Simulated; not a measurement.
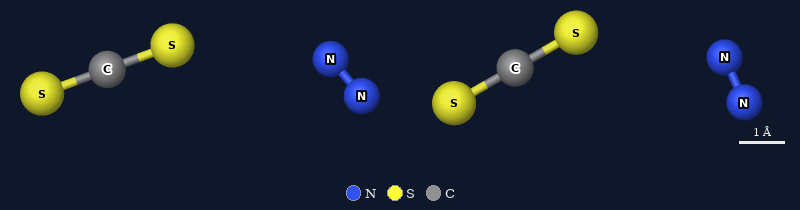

Two geometries of CN$_{2}$S$_{2}$, drawn at one scale. One is the start of a relaxation, the other its converged end. A ball-and-stick model, seen face on.

Level of theory: RKS PBE0-D4/def2-TZVP. (force threshold 0.005 eV/Å; at most 200 steps)

Q: Which geometry has the lower energy?

A: The left one is the relaxed one. The atom that moves furthest after the best rigid fit is an N atom (0.41 Å). Largest moves by element: N 0.41 Å, S 0.34 Å, C 0.18 Å. Near-neighbour distances that change, for instance: N–N 1.112 → 1.089 Å, C–S 1.570 → 1.548 Å. After 33 accepted moves (43 points after the start) the energy has fallen by 0.067 eV. The largest force component goes from 3 to 0.0012 eV/Å. The line search rejected the trial steps at points 13, 15, 17, 23, 27, 29, 34, 36 and more of the run. The forces were under the threshold at step 12, but the run went on from there.

Limits of the set-up: the start holds two separate molecules, 3.4 Å apart at their closest, whose relative position is a soft coordinate.

Cost: the PBE0-D4/def2-TZVP relaxation behind this (5 atoms in its input) took 46 s of wall time on 4 threads of Intel Xeon Platinum 8488C. The command was `dft run in.yaml --threads 4 --pin off --events-out ev --progress --plain --max-ram 9574MiB`. The host was shared, so the time is rough. The program was a development build.
